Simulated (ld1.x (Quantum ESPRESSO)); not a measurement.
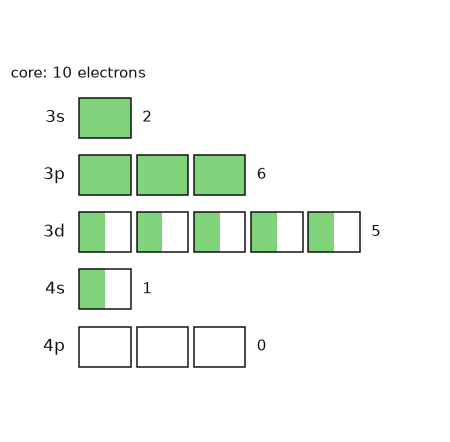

The valence shells of the reference configuration: a box for each of the 2l + 1 orbitals, shaded by the share of the shell that is filled, with the electron count at the right.

## Pseudopotential generation: Mn (part 1 of 2)

Manganese (Mn, Z = 25), core [Ne], reference valence 3s2 3p6 3d5 4s1 4p0 (an ion of charge +1), valence charge 15. Computed at this level: ultrasoft potential, LDA (PZ), scalar-relativistic, made with ld1.x (Quantum ESPRESSO) 7.5.

**Input**
```
 &input
   title='Mn', zed=25., rel=1, dft='PZ', iswitch=3,
   config='[Ar] 3d5 4s1 4p0',
   nld=3, rlderiv=1.85, eminld=-9.0, emaxld=5.0, deld=0.04
 /
 &inputp
   pseudotype=3, tm=.true., lloc=-1, rcloc=1.60,
   nlcc=.true., rcore=1.25,
   which_augfun='PSQ', rmatch_augfun_nc=.true.,
   file_pseudopw='Mn.UPF', file_wfcaegen='ae.wfc', file_wfcncgen='nc.wfc', file_beta='beta', file_chi='chi', file_wfcusgen='us.wfc'
 /
6
3S  1  0   2.00   0.00  1.20  1.60  0.0
4S  2  0   1.00   0.00  1.20  1.60  0.0
3P  2  1   6.00   0.00  1.50  1.70  0.0
4P  3  1   0.00   0.00  1.50  1.70  0.0
3D  3  2   5.00   0.00  1.50  1.70  0.0
3D  3  2   0.00   2.90  1.50  1.70  0.0
 &test
   configts(1)='3s2 3p6 3d5 4s1 4p0'
 /
```

**Input of the test run**
```
 &input
   title='Mn', zed=25., rel=1, dft='PZ', iswitch=2,
   config='[Ar] 3d5 4s1 4p0'
 /
 &test
   file_pseudo='Mn.UPF', nconf=10,
   configts(1)='3s2 3p6 3d5 4s1 4p0',
   configts(2)='3s2 3p6 3d5 4s2 4p0',
   configts(3)='3s2 3p6 3d5 4s0 4p0',
   configts(4)='3s2 3p6 3d4 4s0 4p0',
   configts(5)='3s2 3p6 3d3 4s0 4p0',
   configts(6)='3s2 3p6 3d5 4s1.5 4p0',
   configts(7)='3s2 3p6 3d4 4s2 4p1',
   configts(8)='3s2 3p6 3d6 4s1 4p0',
   configts(9)='3s2 3p6 3d5 4s1 4p0', lsdts(9)=1,
   configts(10)='3s2 3p6 3d5 4s2 4p0', lsdts(10)=1
 /
```

Run as:
```bash
ld1.x < Mn.in > Mn.out
```

**Log**
```
     Program LD1 v.7.5
     --------------------------- All-electron run ----------------------------

     Mn
     scalar relativistic calculation

     atomic number is 25.00
     dft =PZ   lsd =0 sic =0 latt =0  beta=0.20 tr2=1.0E-14
     Exchange-correlation= PZ
                           (   1   1   0   0   0   0   0)
     mesh =1187 r(mesh) = 100.09544 a.u. xmin = -7.00 dx = 0.01250
     1 Ry =  13.60569312 eV, c = 137.03599908

     n l     nl                  e(Ry)          e(Ha)          e(eV)
     1 0     1S 1( 2.00)      -472.0818      -236.0409     -6422.9995
     2 0     2S 1( 2.00)       -55.1536       -27.5768      -750.4034
     2 1     2P 1( 6.00)       -46.8909       -23.4455      -637.9835
     3 0     3S 1( 2.00)        -6.8873        -3.4437       -93.7068
     3 1     3P 1( 6.00)        -4.6155        -2.3078       -62.7974
     3 2     3D 1( 5.00)        -1.1181        -0.5591       -15.2130
     4 0     4S 1( 1.00)        -0.8945        -0.4473       -12.1707
     4 1     4P 1( 0.00)        -0.5435        -0.2718        -7.3951

     final scf error:  6.6E-15 reached in  26 iterations

     Etot =   -2311.639903 Ry,   -1155.819951 Ha,  -31451.463127 eV

     Ekin =    2336.056047 Ry,    1168.028024 Ha,   31783.661696 eV
     Encl =   -5508.575401 Ry,   -2754.287700 Ha,  -74947.986450 eV
     Eh   =     959.938625 Ry,     479.969313 Ha,   13060.630354 eV
     Exc  =     -99.059174 Ry,     -49.529587 Ha,   -1347.768727 eV

     normalization and overlap integrals

     s(1S/1S) =  1.000000  <r> =   0.0610  <r2> =    0.0050  r(max) =   0.0400
     s(2S/2S) =  1.000000  <r> =   0.2801  <r2> =    0.0927  r(max) =   0.2331
     s(2P/2P) =  1.000000  <r> =   0.2474  <r2> =    0.0753  r(max) =   0.1885
     s(3S/3S) =  1.000000  <r> =   0.8536  <r2> =    0.8419  r(max) =   0.7361
     s(3P/3P) =  1.000000  <r> =   0.9056  <r2> =    0.9685  r(max) =   0.7547
     s(3D/3D) =  1.000000  <r> =   1.1872  <r2> =    1.8620  r(max) =   0.7547
     s(4S/4S) =  1.000000  <r> =   2.7819  <r2> =    8.8366  r(max) =   2.3540
     s(4P/4P) =  1.000000  <r> =   3.4722  <r2> =   13.8564  r(max) =   2.9114

     ------------------------ End of All-electron run ------------------------

     --------------------- Generating US pseudopotential ---------------------

      Generating local potential from pseudized AE potential:
      Matching radius rcloc =   1.6000

      Local pseudo, rcloc= 1.618 Estimated cut-off energy=     9.12 Ry

      Computing core charge for nlcc:

       r > 1.26 : true rho core
       r < 1.26 : rho core = a sin(br)/r    a=   0.00  b=   2.35

      Integrated core pseudo-charge :   0.00
      Wfc-us  3S rcutus= 1.618  Estimated cut-off energy=    21.33 Ry
      Wfc-us  4S rcutus= 1.618  Estimated cut-off energy=    44.20 Ry
      Wfc-us  3P rcutus= 1.701  Estimated cut-off energy=    29.71 Ry
      Wfc-us  4P rcutus= 1.701  Estimated cut-off energy=    56.57 Ry
      Wfc-us  3D rcutus= 1.701  Estimated cut-off energy=    40.21 Ry
      Wfc-us  3D rcutus= 1.701  Estimated cut-off energy=    35.65 Ry

     Q pseudized with Bessel functions
     Expected ecutrho=     194.1117 due to l1=  2   l2=  2

     ------------------- End of pseudopotential generation -------------------

     --------------------------- All-electron run ----------------------------

     Mn
     scalar relativistic calculation

     atomic number is 25.00
     dft =PZ   lsd =0 sic =0 latt =0  beta=0.20 tr2=1.0E-14
     Exchange-correlation= PZ
                           (   1   1   0   0   0   0   0)
     mesh =1187 r(mesh) = 100.09544 a.u. xmin = -7.00 dx = 0.01250
     1 Ry =  13.60569312 eV, c = 137.03599908

     n l     nl                  e(Ry)          e(Ha)          e(eV)
     1 0     1S 1( 2.00)      -472.0818      -236.0409     -6422.9995
     2 0     2S 1( 2.00)       -55.1536       -27.5768      -750.4034
     2 1     2P 1( 6.00)       -46.8909       -23.4455      -637.9835
     3 0     3S 1( 2.00)        -6.8873        -3.4437       -93.7068
     3 1     3P 1( 6.00)        -4.6155        -2.3078       -62.7974
     3 2     3D 1( 5.00)        -1.1181        -0.5591       -15.2130
     4 0     4S 1( 1.00)        -0.8945        -0.4473       -12.1707
     4 1     4P 1( 0.00)        -0.5435        -0.2718        -7.3951

     final scf error:  6.6E-15 reached in  26 iterations

     Etot =   -2311.639903 Ry,   -1155.819951 Ha,  -31451.463127 eV

     Ekin =    2336.056047 Ry,    1168.028024 Ha,   31783.661696 eV
     Encl =   -5508.575401 Ry,   -2754.287700 Ha,  -74947.986450 eV
     Eh   =     959.938625 Ry,     479.969313 Ha,   13060.630354 eV
     Exc  =     -99.059174 Ry,     -49.529587 Ha,   -1347.768727 eV

     normalization and overlap integrals

     s(1S/1S) =  1.000000  <r> =   0.0610  <r2> =    0.0050  r(max) =   0.0400
     s(2S/2S) =  1.000000  <r> =   0.2801  <r2> =    0.0927  r(max) =   0.2331
     s(2P/2P) =  1.000000  <r> =   0.2474  <r2> =    0.0753  r(max) =   0.1885
     s(3S/3S) =  1.000000  <r> =   0.8536  <r2> =    0.8419  r(max) =   0.7361
     s(3P/3P) =  1.000000  <r> =   0.9056  <r2> =    0.9685  r(max) =   0.7547
     s(3D/3D) =  1.000000  <r> =   1.1872  <r2> =    1.8620  r(max) =   0.7547
     s(4S/4S) =  1.000000  <r> =   2.7819  <r2> =    8.8366  r(max) =   2.3540
     s(4P/4P) =  1.000000  <r> =   3.4722  <r2> =   13.8564  r(max) =   2.9114

     ------------------------ End of All-electron run ------------------------

     Computing logarithmic derivative in   1.84484
     Computing logarithmic derivative in   1.84484
     Computing the partial wave expansion
     R is outside the sphere for l=    0 j= 0.00
     R is outside the sphere for l=    0 j= 0.00
     R is outside the sphere for l=    1 j= 0.00
     R is outside the sphere for l=    1 j= 0.00
     R is outside the sphere for l=    2 j= 0.00
     R is outside the sphere for l=    2 j= 0.00

     ---------------------- Testing the pseudopotential ----------------------

     Mn
     scalar relativistic calculation

     atomic number is 25.00   valence charge is 15.00
     dft =PZ   lsd =0 sic =0 latt =0  beta=0.20 tr2=1.0E-14
     mesh =1187 r(mesh) = 100.09544 xmin = -7.00 dx = 0.01250

     n l     nl             e AE (Ry)        e PS (Ry)    De AE-PS (Ry)
     1 0     3S   1( 2.00)       -6.88732       -6.88715       -0.00016
     2 1     3P   1( 6.00)       -4.61552       -4.61537       -0.00016
     3 2     3D   1( 5.00)       -1.11813       -1.11801       -0.00012
     2 0     4S   1( 1.00)       -0.89453       -0.89450       -0.00003
     3 1     4P   1( 0.00)       -0.54353       -0.54352       -0.00001

     eps = 1.2E-15  iter =  7

     Etot =   -2311.639903 Ry,   -1155.819951 Ha,  -31451.463127 eV
     Etotps =  -208.974620 Ry,    -104.487310 Ha,   -2843.244552 eV

     Ekin =      40.685316 Ry,      20.342658 Ha,     553.551924 eV
     Encl =    -407.291370 Ry,    -203.645685 Ha,   -5541.481389 eV
     Ehrt =     167.822714 Ry,      83.911357 Ha,    2283.344340 eV
     Ecxc =     -21.608078 Ry,     -10.804039 Ha,    -293.992884 eV
     (Ecc =      -0.000056 Ry,      -0.000028 Ha,      -0.000755 eV)
     Epseu=      11.416799 Ry,       5.708399 Ha,     155.333457 eV

     ---------------------- End of pseudopotential test ----------------------
```

**Output of the test run (extracts)**
```
     ---------------------- Testing the pseudopotential ----------------------

     Mn
     scalar relativistic calculation

     atomic number is 25.00   valence charge is 15.00
     dft =PZ   lsd =0 sic =0 latt =0  beta=0.20 tr2=1.0E-14
     mesh =1187 r(mesh) = 100.09544 xmin = -7.00 dx = 0.01250

     n l     nl             e AE (Ry)        e PS (Ry)    De AE-PS (Ry)
     1 0     3S   1( 2.00)       -6.88732       -6.88715       -0.00016
     2 1     3P   1( 6.00)       -4.61552       -4.61537       -0.00016
     3 2     3D   1( 5.00)       -1.11813       -1.11801       -0.00012
     2 0     4S   1( 1.00)       -0.89453       -0.89450       -0.00003
     3 1     4P   1( 0.00)       -0.54353       -0.54352       -0.00001

     eps = 1.2E-15  iter =  7

     Etot =   -2311.639903 Ry,   -1155.819951 Ha,  -31451.463127 eV
     Etotps =  -208.974620 Ry,    -104.487310 Ha,   -2843.244552 eV

     Ekin =      40.685316 Ry,      20.342658 Ha,     553.551924 eV
     Encl =    -407.291370 Ry,    -203.645685 Ha,   -5541.481389 eV
     Ehrt =     167.822714 Ry,      83.911357 Ha,    2283.344340 eV
     Ecxc =     -21.608078 Ry,     -10.804039 Ha,    -293.992884 eV
     (Ecc =      -0.000056 Ry,      -0.000028 Ha,      -0.000755 eV)
     Epseu=      11.416799 Ry,       5.708399 Ha,     155.333457 eV

     ---------------------- End of pseudopotential test ----------------------

     ---------------------- Testing the pseudopotential ----------------------

     Mn
     scalar relativistic calculation

     atomic number is 25.00   valence charge is 15.00
     dft =PZ   lsd =0 sic =0 latt =0  beta=0.20 tr2=1.0E-14
     mesh =1187 r(mesh) = 100.09544 xmin = -7.00 dx = 0.01250

     n l     nl             e AE (Ry)        e PS (Ry)    De AE-PS (Ry)
     1 0     3S   1( 2.00)       -6.27706       -6.26827       -0.00878  !
     2 1     3P   1( 6.00)       -4.00465       -3.99636       -0.00829  !
     3 2     3D   1( 5.00)       -0.51502       -0.50805       -0.00697  !
     2 0     4S   1( 2.00)       -0.38878       -0.38727       -0.00151
     3 1     4P   1( 0.00)       -0.10838       -0.10803       -0.00035

     eps = 4.7E-15  iter = 12

     Etot =   -2312.275944 Ry,   -1156.137972 Ha,  -31460.116915 eV
     Etotps =  -209.609731 Ry,    -104.804866 Ha,   -2851.885677 eV
     dEtot_ae =      -0.636042 Ry
     dEtot_ps =      -0.635111 Ry,   Delta E=      -0.000931 Ry

     Ekin =      41.541503 Ry,      20.770751 Ha,     565.200935 eV
     Encl =    -416.555147 Ry,    -208.277573 Ha,   -5667.521492 eV
     Ehrt =     176.694879 Ry,      88.347440 Ha,    2404.056304 eV
     Ecxc =     -21.992484 Ry,     -10.996242 Ha,    -299.222992 eV
     (Ecc =      -0.000056 Ry,      -0.000028 Ha,      -0.000755 eV)
     Epseu=      10.701518 Ry,       5.350759 Ha,     145.601569 eV

     ---------------------- End of pseudopotential test ----------------------

     ---------------------- Testing the pseudopotential ----------------------

     Mn
     scalar relativistic calculation

     atomic number is 25.00   valence charge is 15.00
     dft =PZ   lsd =0 sic =0 latt =0  beta=0.20 tr2=1.0E-14
     mesh =1187 r(mesh) = 100.09544 xmin = -7.00 dx = 0.01250

     n l     nl             e AE (Ry)        e PS (Ry)    De AE-PS (Ry)
     1 0     3S   1( 2.00)       -7.59302       -7.59268       -0.00034
     2 1     3P   1( 6.00)       -5.32127       -5.32062       -0.00065
     3 2     3D   1( 5.00)       -1.80947       -1.81005        0.00058
     2 0     4S   1( 0.00)       -1.43943       -1.43288       -0.00655  !
     3 1     4P   1( 0.00)       -1.02222       -1.02358        0.00135

     eps = 8.0E-16  iter =  7

     Etot =   -2310.472970 Ry,   -1155.236485 Ha,  -31435.586200 eV
     Etotps =  -207.807576 Ry,    -103.903788 Ha,   -2827.366106 eV
     dEtot_ae =       1.166933 Ry
     dEtot_ps =       1.167044 Ry,   Delta E=      -0.000112 Ry

     Ekin =      37.469316 Ry,      18.734658 Ha,     509.796021 eV
     Encl =    -396.740211 Ry,    -198.370105 Ha,   -5397.925559 eV
     Ehrt =     158.332605 Ry,      79.166303 Ha,    2154.224842 eV
     Ecxc =     -21.224953 Ry,     -10.612477 Ha,    -288.780199 eV
     (Ecc =      -0.000056 Ry,      -0.000028 Ha,      -0.000755 eV)
     Epseu=      14.355666 Ry,       7.177833 Ha,     195.318788 eV

     ---------------------- End of pseudopotential test ----------------------

     ---------------------- Testing the pseudopotential ----------------------

     Mn
     scalar relativistic calculation

     atomic number is 25.00   valence charge is 15.00
     dft =PZ   lsd =0 sic =0 latt =0  beta=0.20 tr2=1.0E-14
     mesh =1187 r(mesh) = 100.09544 xmin = -7.00 dx = 0.01250

     n l     nl             e AE (Ry)        e PS (Ry)    De AE-PS (Ry)
     1 0     3S   1( 2.00)       -8.92287       -8.92663        0.00377
     2 1     3P   1( 6.00)       -6.63237       -6.63810        0.00574  !
     3 2     3D   1( 4.00)       -3.04926       -3.04947        0.00022
     2 0     4S   1( 0.00)       -2.21752       -2.26911        0.05159  !
     3 1     4P   1( 0.00)       -1.71369       -1.69858       -0.01511  !

     eps = 7.3E-15  iter =  7

     Etot =   -2308.061385 Ry,   -1154.030693 Ha,  -31402.774920 eV
     Etotps =  -205.395751 Ry,    -102.697876 Ha,   -2794.551558 eV
     dEtot_ae =       3.578517 Ry
     dEtot_ps =       3.578869 Ry,   Delta E=      -0.000352 Ry

     Ekin =      36.430923 Ry,      18.215462 Ha,     495.667964 eV
     Encl =    -376.179680 Ry,    -188.089840 Ha,   -5118.185286 eV
     Ehrt =     141.828961 Ry,      70.914481 Ha,    1929.681326 eV
     Ecxc =     -20.036959 Ry,     -10.018480 Ha,    -272.616721 eV
     (Ecc =      -0.000056 Ry,      -0.000028 Ha,      -0.000755 eV)
     Epseu=      12.561004 Ry,       6.280502 Ha,     170.901160 eV

     ---------------------- End of pseudopotential test ----------------------
```

(Continued in part 2.) Outcome of the run: generated, but the overlap operator is not positive, so unusable.

Timing: the run behind this took 1.9 s on one thread (processor not recorded).
